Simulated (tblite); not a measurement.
**IPEA1-xTB run of CH3IOSi (SMILES I[SiH]1CO1)**

What is the vertical ionisation energy of CH3IOSi at IPEA1-xTB? Input form: an ASE script.

The calculation is run with tblite 0.8.0.

33 further runs of the same task are left out: 33 set aside as unsound or not needed.

### Step 1. Starting point

CH3IOSi has 7 atoms, charge 0, and is taken as a singlet. As SMILES, `I[SiH]1CO1`. The shape is that of a GFN2-xTB optimisation.

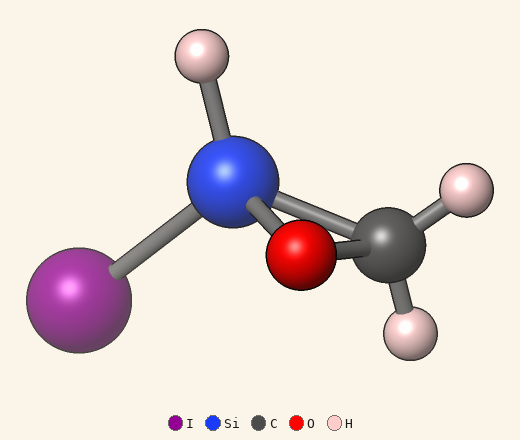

The structure, seen from a chosen angle (iodine purple, silicon blue, carbon dark grey, oxygen red, hydrogen pink).

### Step 2. Energy and gradient at IPEA1-xTB

Contents of xtb_job.py:

```python
import json
import numpy as np
from ase import Atoms
from ase.units import Bohr
from tblite.ase import TBLite
from ase.units import Hartree
from ase.units import Debye

system = Atoms(["I", "Si", "C", "O", "H", "H", "H"], positions=Bohr * np.array([
    [2.025276, -4.022377, -2.868283],
    [-0.251182, -1.534647, 0.286671],
    [-0.292681, 1.911137, -0.116180],
    [1.426025, 0.648989, 1.679400],
    [-2.004603, -2.948407, 1.796166],
    [0.732439, 2.834646, -1.621612],
    [-1.635293, 3.110659, 0.843819],
]))
start = system.get_positions()

system.calc = TBLite(method="IPEA1-xTB", accuracy=0.1, spin_polarization=1.0)
print(f"Energy: {system.get_potential_energy() / Hartree:.6f} Eh")
print(f"Dipole: {np.linalg.norm(system.get_dipole_moment()) / Debye:.4f} D")
print("Charges:", np.round(system.get_charges(), 4))
print("Forces (eV/angstrom):")
for a, F in zip(system, system.get_forces()):
    print(f"{a.symbol:<2} {F[0]:11.6f} {F[1]:11.6f} {F[2]:11.6f}")
json.dump(dict(energy=system.get_potential_energy(), forces=system.get_forces().tolist(), dipole=system.get_dipole_moment().tolist(), charges=system.get_charges().tolist(),
               symbols=system.get_chemical_symbols(), start=start.tolist(), final=system.positions.tolist()), open("results.json", "w"))
```

Run with:

```
$ python xtb_job.py
```

Log:

```text
------------------------------------------------------------
  cycle        total energy    energy error   density error
------------------------------------------------------------
      1     -14.63988077672  -1.4763008E+01   3.4456883E-01
      2     -14.73195893381  -9.2078157E-02   2.0136659E-01
      3     -14.69538448499   3.6574449E-02   1.1765803E-01
      4     -14.76531965290  -6.9935168E-02   1.6200872E-02
      5     -14.76675144965  -1.4317967E-03   2.7439418E-03
      6     -14.76675009469   1.3549583E-06   1.9535604E-03
      7     -14.76677034378  -2.0249092E-05   5.7997489E-04
      8     -14.76677209108  -1.7473011E-06   1.1828062E-04
      9     -14.76677212588  -3.4798957E-08   8.5215571E-05
     10     -14.76677216904  -4.3165176E-08   9.7204670E-06
     11     -14.76677216869   3.5771563E-10   1.1848557E-05
     12     -14.76677216960  -9.0934549E-10   1.2507840E-06
------------------------------------------------------------

 total:                                   0.009 sec
Energy: -14.766772 Eh
Dipole: 1.7517 D
Charges: [ 0.0163  0.2223 -0.0061 -0.2863 -0.0193  0.0386  0.0346]
Forces (eV/angstrom):
I    -0.419519    0.239777    0.574370
Si    0.461356   -0.561690   -0.567095
C    -0.939880   -0.519129   -0.431085
O     0.327030   -0.394188    0.619272
H     0.370323    0.341144   -0.248553
H     0.049388    0.356316   -0.008316
H     0.151302    0.537770    0.061405
```

Wall time 0.29 s (1 thread of Intel Xeon at 2.70GHz, shared host).

### Step 3. The doublet cation, same level

Contents of script.py:

```python
"""IPEA1-xTB energy and gradient with ASE"""
import json
import numpy as np
from ase import Atoms
from ase.units import Bohr
from tblite.ase import TBLite
from ase.units import kcal, mol as mol_
from ase.units import Debye

system = Atoms(["I", "Si", "C", "O", "H", "H", "H"], positions=Bohr * np.array([
    [2.025276, -4.022377, -2.868283],
    [-0.251182, -1.534647, 0.286671],
    [-0.292681, 1.911137, -0.116180],
    [1.426025, 0.648989, 1.679400],
    [-2.004603, -2.948407, 1.796166],
    [0.732439, 2.834646, -1.621612],
    [-1.635293, 3.110659, 0.843819],
]))
start = system.get_positions()

system.calc = TBLite(
    method="IPEA1-xTB",
    charge=1,
    multiplicity=2,
    accuracy=0.1,
    spin_polarization=1.0,
)
print(f"Potential energy: {system.get_potential_energy() / (kcal / mol_):.6f} kcal/mol")
print(f"Dipole: {np.linalg.norm(system.get_dipole_moment()) / Debye:.4f} D")
print("Charges:", np.round(system.get_charges(), 4))
print("Forces (eV/angstrom):")
for a, F in zip(system, system.get_forces()):
    print(f"{a.symbol:<2} {F[0]:11.6f} {F[1]:11.6f} {F[2]:11.6f}")
json.dump(dict(energy=system.get_potential_energy(), forces=system.get_forces().tolist(), dipole=system.get_dipole_moment().tolist(), charges=system.get_charges().tolist(),
               symbols=system.get_chemical_symbols(), start=start.tolist(), final=system.positions.tolist()), open("results.json", "w"))
```

Run with:

```
$ python script.py
```

Log:

```text
------------------------------------------------------------
  cycle        total energy    energy error   density error
------------------------------------------------------------
      1     -13.79136854952  -1.3914496E+01   4.3232172E-01
      2     -13.93377366374  -1.4240511E-01   2.5885317E-01
      3     -14.25309196874  -3.1931831E-01   1.5049333E-01
      4     -14.14480030165   1.0829167E-01   1.5547563E-01
      5     -14.24735399981  -1.0255370E-01   6.8565549E-02
      6     -14.26735305226  -1.9999052E-02   3.5912423E-02
      7     -14.26920219420  -1.8491419E-03   2.6752672E-02
      8     -14.27082118551  -1.6189913E-03   1.4161539E-02
      9     -14.27141432429  -5.9313878E-04   2.4368386E-03
     10     -14.27143060134  -1.6277051E-05   4.2294616E-04
     11     -14.27143066277  -6.1430908E-08   3.2810809E-04
     12     -14.27143098305  -3.2028248E-07   5.0188851E-05
     13     -14.27143097739   5.6615441E-09   4.8275189E-05
     14     -14.27143098656  -9.1667687E-09   4.8887487E-06
     15     -14.27143098669  -1.3324986E-10   1.0555121E-06
------------------------------------------------------------

 total:                                   0.013 sec
Potential energy: -8955.458150 kcal/mol
Dipole: 2.2372 D
Charges: [ 0.1936  0.4939  0.1004 -0.1622  0.0823  0.1433  0.1488]
Forces (eV/angstrom):
I    -0.713716    0.599373    0.704752
Si    1.274593   -3.061234    0.128367
C     2.035663    1.831543    1.790834
O    -2.082848    0.419399   -1.903259
H     0.078249    0.370725   -0.259374
H    -0.090656   -0.066122   -0.375263
H    -0.501287   -0.093683   -0.086057
```

It took 0.33 s on 1 thread of Intel Xeon at 2.70GHz, shared host.

### Step 4. Results

Level: IPEA1-xTB.

| quantity | value |
| --- | --- |
| singlet CH3IOSi: total energy | -14.76677 Eh |
| singlet CH3IOSi: dipole moment | 1.75 D |
| singlet CH3IOSi: largest force on an atom | 1.157 eV/Å |
| doublet cation: total energy | -14.27143 Eh |
| doublet cation: largest force on an atom | 3.318 eV/Å |
| vertical ionisation energy (to the doublet cation) | 13.479 eV |

**Reading.** The vertical ionisation energy comes to 13.48 eV (311 kcal/mol). The largest force (singlet CH3IOSi) is 1.16 eV/Å: the shape isn't a stationary point for this species at this level. xTB total energies overstate such differences by several eV unless an empirical shift is taken off; none is applied here.
